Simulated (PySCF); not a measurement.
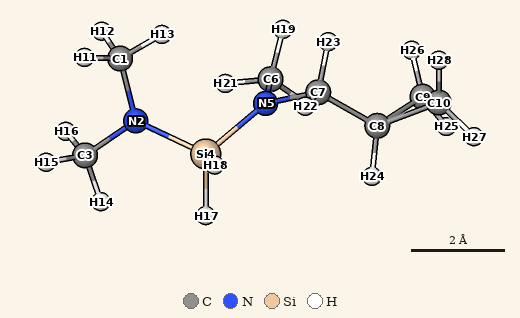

**Figure 1.** The structure (ball-and-stick view, seen at an oblique angle; atoms are numbered from 1 in the order of the input). Bond lengths as drawn: C–C 1.50 to 1.51 Å, C–H 1.09 to 1.11 Å, C–N 1.44 Å, H–Si 1.50 Å and N–Si 1.73 Å.

# NMR shielding calculation, with input and output: C7H18N2Si

System: C7H18N2Si.
Method: GIAO PBE0/pcSseg-1 NMR shielding, non-relativistic, gas phase (PySCF 2.14.0).

The geometry comes from this level: PBE0-D3(BJ)/def2-SVP. It belongs to a series of runs on one base structure; here: H on C replaced by cPr. Figures and captions count atoms from 1; the log counts them from 0 in places.

### The input
```
{"job": {"kind": "nmr", "xc": "PBE0", "basis": "pcSseg-1"}, "charge": 0, "multiplicity": 1}
C      2.977272     0.307726     1.000960
N      2.608620     0.104255    -0.376257
C      3.692224    -0.295102    -1.233304
Si     1.059624     0.617563    -0.959064
N     -0.169967    -0.013702     0.087710
C     -0.205065    -1.424344     0.390906
C     -1.325181     0.750849     0.494930
C     -2.604659     0.421255    -0.240671
C     -3.517775    -0.662023     0.255430
C     -3.926833     0.775620     0.370998
H      3.711749     1.128389     1.130101
H      3.427022    -0.605259     1.435056
H      2.085537     0.551109     1.598679
H      3.329563    -0.472617    -2.256592
H      4.495484     0.467159    -1.290693
H      4.160395    -1.232805    -0.876177
H      1.038242     0.132393    -2.378414
H      0.803892     2.096148    -0.953739
H     -0.433152    -1.591749     1.460593
H     -0.957956    -1.981092    -0.197605
H      0.781298    -1.870311     0.190734
H     -1.098268     1.820880     0.354434
H     -1.501053     0.610291     1.581824
H     -2.528009     0.528861    -1.328862
H     -4.026288    -1.293791    -0.477795
H     -3.232977    -1.185123     1.173265
H     -4.718843     1.148888    -0.282867
H     -3.919507     1.231269     1.366167
```

The first line tells a small driver script what to run in PySCF; the rest is the geometry in Å.

Launched with:
```bash
OMP_NUM_THREADS=1 python <driver script> task.json out
```

### The program's output
```
coarse grid: 22512 points
cycle   1  E = -675.8039282723  dE =  1.020e+00  |g| = 4.829e-01  |ddm| = 4.558e+00
cycle   2  E = -675.7752164512  dE =  2.871e-02  |g| = 6.123e-01  |ddm| = 1.130e+00
cycle   3  E = -675.8639764468  dE = -8.876e-02  |g| = 7.631e-02  |ddm| = 6.935e-01
cycle   4  E = -675.8649072048  dE = -9.308e-04  |g| = 3.488e-02  |ddm| = 8.772e-02
cycle   5  E = -675.8651656135  dE = -2.584e-04  |g| = 6.805e-03  |ddm| = 3.302e-02
cycle   6  E = -675.8651750495  dE = -9.436e-06  |g| = 1.669e-03  |ddm| = 8.171e-03
final grid: 209064 points
cycle   7  E = -675.9215319435  dE = -5.495e-05  |g| = 1.082e-02  |ddm| = 3.676e-02
cycle   8  E = -675.9215157967  dE =  1.615e-05  |g| = 1.364e-02  |ddm| = 2.276e-02
cycle   9  E = -675.9215617137  dE = -4.592e-05  |g| = 1.232e-03  |ddm| = 1.315e-02
cycle  10  E = -675.9215620096  dE = -2.960e-07  |g| = 2.967e-04  |ddm| = 1.186e-03
cycle  11  E = -675.9215620265  dE = -1.690e-08  |g| = 7.325e-05  |ddm| = 3.151e-04
cycle  12  E = -675.9215620277  dE = -1.160e-09  |g| = 2.373e-05  |ddm| = 1.043e-04
cycle  13  E = -675.9215620278  dE = -1.298e-10  |g| = 5.389e-06  |ddm| = 2.465e-05
```

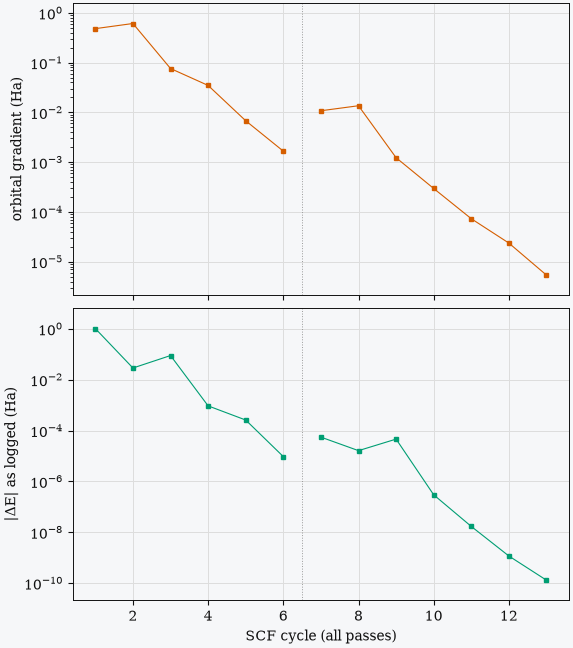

**Figure 2.** Convergence of the self-consistent field: orbital gradient and size of the energy change against the SCF cycle. The dotted line marks the change from a coarse to the final integration grid. The first 6 cycles use a coarse grid, the final grid takes over at cycle 7, and the field converges after 13 cycles in all.

```
converged SCF energy = -675.9215620278

GIAO shielding tensors (ppm)
atom      isotropic    diamagn.    paramagn.     s11        s22        s33       span
  0 C      148.214     245.609     -97.395    122.627    137.553    184.462     61.835
  1 N      239.899     332.651     -92.751    207.011    245.559    267.128     60.117
  2 C      145.137     239.114     -93.976    120.979    130.016    184.417     63.438
  3 Si     372.948     885.305    -512.357    337.488    362.090    419.265     81.778
  4 N      219.285     332.234    -112.949    183.397    220.718    253.741     70.343
  5 C      149.903     248.519     -98.616    125.635    143.117    180.957     55.322
  6 C      124.911     241.667    -116.756     95.896    126.948    151.890     55.994
  7 C      171.345     242.853     -71.508    139.395    155.208    219.432     80.037
  8 C      176.150     252.959     -76.810    144.712    173.203    210.534     65.821
  9 C      183.887     259.725     -75.838    156.250    175.514    219.898     63.649
 10 H       29.013      28.975       0.038     24.596     26.025     36.418     11.823
 11 H       29.166      30.446      -1.280     25.106     26.646     35.747     10.641
 12 H       28.438      32.836      -4.399     22.937     29.715     32.661      9.724
 13 H       28.336      28.702      -0.365     23.756     27.036     34.217     10.460
 14 H       28.893      25.866       3.027     23.976     26.314     36.390     12.414
 15 H       28.881      27.485       1.395     24.040     26.645     35.957     11.918
 16 H       26.467      33.652      -7.185     22.356     26.089     30.955      8.599
 17 H       26.527      33.301      -6.774     22.373     26.348     30.860      8.487
 18 H       29.372      32.963      -3.592     25.495     27.185     35.435      9.940
 19 H       28.390      33.432      -5.042     23.118     27.720     34.330     11.212
 20 H       28.434      33.841      -5.407     22.809     29.389     33.105     10.296
 21 H       27.543      32.544      -5.001     21.378     29.954     31.297      9.919
 22 H       29.735      32.996      -3.261     23.209     32.154     33.842     10.633
 23 H       30.975      31.841      -0.866     24.228     29.450     39.247     15.020
 24 H       30.688      29.914       0.774     25.505     26.048     40.511     15.006
 25 H       31.112      31.391      -0.279     26.290     28.590     38.456     12.166
 26 H       30.992      29.660       1.332     24.979     26.480     41.518     16.538
 27 H       31.446      31.313       0.133     25.368     28.924     40.047     14.678
```

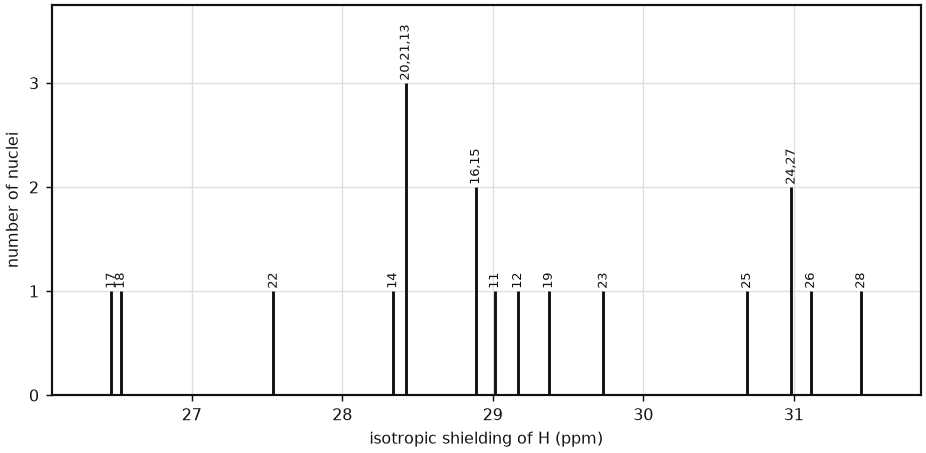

**Figure 3.** Isotropic shieldings of the hydrogen nuclei in this fixed geometry, labelled by atom number; shielding grows to the right, so chemical shift grows to the left. The least shielded is H17 (26.5 ppm), the most shielded H28 (31.4 ppm).

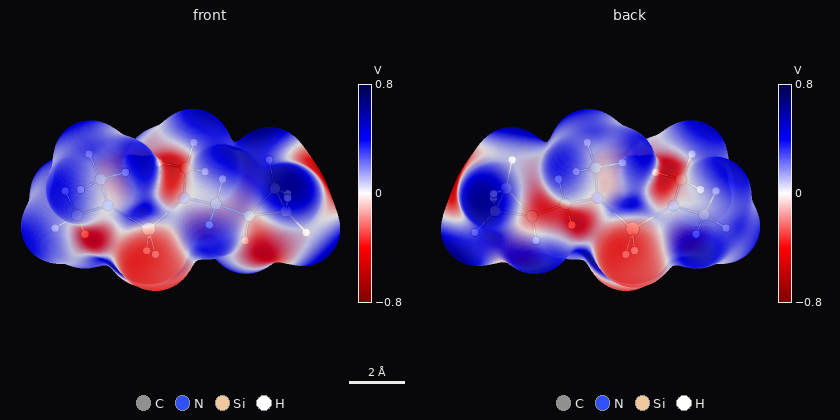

**Figure 4.** The molecular electrostatic potential painted on the density surface at 0.002 e/bohr³, seen face on and from behind; red is negative and blue positive. Its dipole moment is 0.76 D.

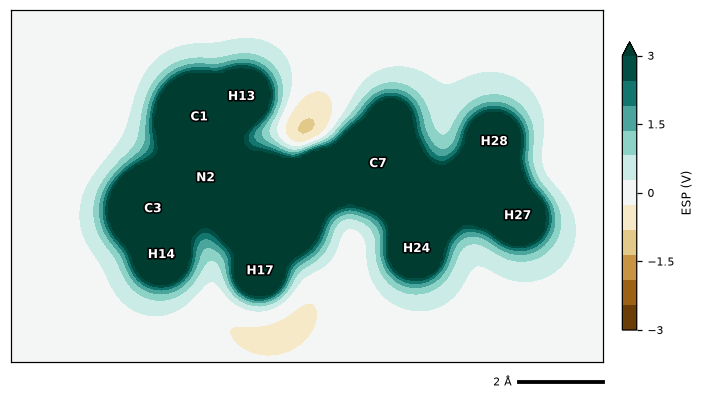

**Figure 5.** Molecular electrostatic potential on the plane of atoms N2, C1 and H13. The section cuts through C, N and H sites.

### Key numbers

- outcome: converged
- total energy: −675.921562 hartree
- HOMO: −6.20 eV
- LUMO: 1.23 eV
- dipole moment: 0.76 D
- isotropic shielding, C: 124.9 to 183.9 ppm
- isotropic shielding, N: 219.3 to 239.9 ppm
- isotropic shielding, Si: 372.9 ppm
- isotropic shielding, H: 26.5 to 31.4 ppm
- hardware: 1 CPU thread, shared host
- wall time: 95 s
- peak memory: 1.3 GiB

Hardware used: one thread of Arm Neoverse V1. The machine was shared with other jobs.
